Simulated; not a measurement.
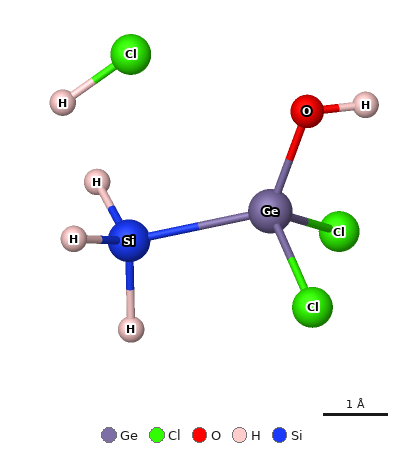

GeSiH5OCl3, before the relaxation. The picture is a ball-and-stick view, seen at a tilt.

The run was meant to prepare an end point of a later path (reaction) calculation, from a guessed geometry; whether the relaxed structure still is that end point isn't judged here.

Method: RKS PBE/def2-SVP.

Input
```yaml
crystal:
  periodic: [false, false, false]
  atoms:
    - { symbol: Ge, position_ang: [0.306374, -0.411566, -0.50008] }
    - { symbol: Cl, position_ang: [-0.304068, -0.137477, 2.859916] }
    - { symbol: Cl, position_ang: [1.923418, 0.663304, -1.510636] }
    - { symbol: O, position_ang: [-0.837576, 0.81459, 0.123828] }
    - { symbol: H, position_ang: [-1.439738, 1.052331, -0.611639] }
    - { symbol: Cl, position_ang: [-0.82721, -1.508917, -2.033939] }
    - { symbol: Si, position_ang: [1.324597, -2.037017, 0.831091] }
    - { symbol: H, position_ang: [0.281334, -2.895054, 1.473959] }
    - { symbol: H, position_ang: [2.124147, -2.848145, -0.148619] }
    - { symbol: H, position_ang: [2.263016, -1.459969, 1.850837] }
    - { symbol: H, position_ang: [0.621107, -1.03488, 3.202282] }
basis:
  gaussian: { orbitals: def2-SVP }
hamiltonian:
  xc: pbe
relax:
  f_tol: 0.03
  max_steps: 50
```

Command:
```bash
dft run input.yaml --threads 4 --pin off --max-ram 5120MiB --backend cpu --events-out ev --progress --plain --runs-dir out
```

Where does the relaxation end?

Answer. After 9 accepted moves (11 points after the start) the energy has fallen by 5.41 kcal/mol. Largest force component: 0.71 eV/Å at the start, 0.024 eV/Å at the end. The line search rejected the trial steps at points 7, 9 of the run, counted from 0. The forces were under the threshold at step 6 (counted from 0), but the run went on from there. The atom that moves furthest after the best rigid fit is H11 (1.17 Å). By element the largest moves are H 1.17 Å, Cl 0.30 Å, O 0.27 Å, Ge 0.27 Å, Si 0.21 Å. Among the contacts that change: Ge1–Cl2 3.426 → 3.926 Å, Cl2–Si7 3.221 → 3.591 Å, Ge1–Si7 2.335 → 2.393 Å, Cl2–H11 1.334 → 1.299 Å. Bond angles that change, for instance: O4–Ge1–Si7 123.9° → 112.6°, Cl3–Ge1–Si7 106.4° → 111.0°, Cl6–Ge1–Si7 106.0° → 110.4°. Among other motions, groups turn about Ge1–O4 by about 30°. The run took 27 s on 4 threads of Arm Neoverse V1 (shared host), peak memory 0.23 GiB.

Final geometry:

```xyz
11

Ge    0.3264   -0.5116   -0.7474
Cl   -0.2967   -0.1281    3.1102
Cl    1.8015    0.7464   -1.7651
O    -0.7915    0.5503    0.1569
H    -1.2173    1.2048   -0.4317
Cl   -0.8095   -1.5110   -2.3307
Si    1.4002   -2.1257    0.6554
H     0.3664   -2.9410    1.3715
H     2.1793   -2.9913   -0.2928
H     2.3290   -1.4309    1.6039
H     0.1476   -0.6647    4.2068
```

After the run, drawn alike:

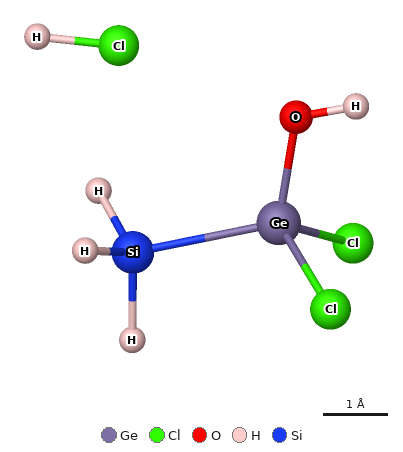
